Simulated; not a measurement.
# C on Co(0001): the work function

The potential energy of an electron, averaged over planes parallel to the surface, for a clean slab of Co(0001) and one with C on its upper face (PBE). Zero is each slab's Fermi level.

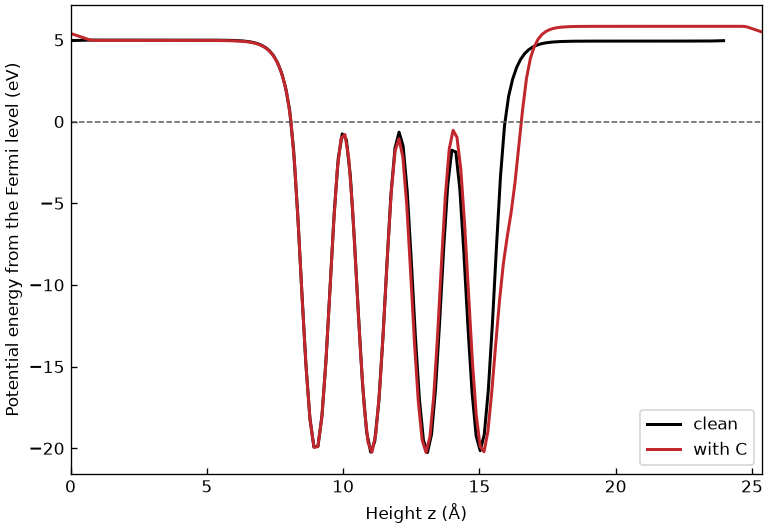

There is one C atom to 10.9 Å² of surface. C raises the work function of the covered face from 4.93 to 5.83 eV; the bare lower face of the same slab stays at 4.96 eV. A rise means that the layer carries a dipole with its negative end outwards, of 0.05 e Å for each adsorbate. The slopes at the cell's edges are the counter-step of the dipole correction.

Unless a measurement is named, the values are calculated.

What the underlying runs cost (PBE, spin-polarised, cutoff 420 eV), all on 4 threads of Arm Neoverse V1, shared host:

| run | formula | atoms | k-mesh | wall time |
| --- | --- | --- | --- | --- |
| relaxation of atoms | Co | 4 | 12×12×1 | 34 s |
| relaxation of atoms and DOS | Co8C | 18 | 6×6×1 | 20 min |
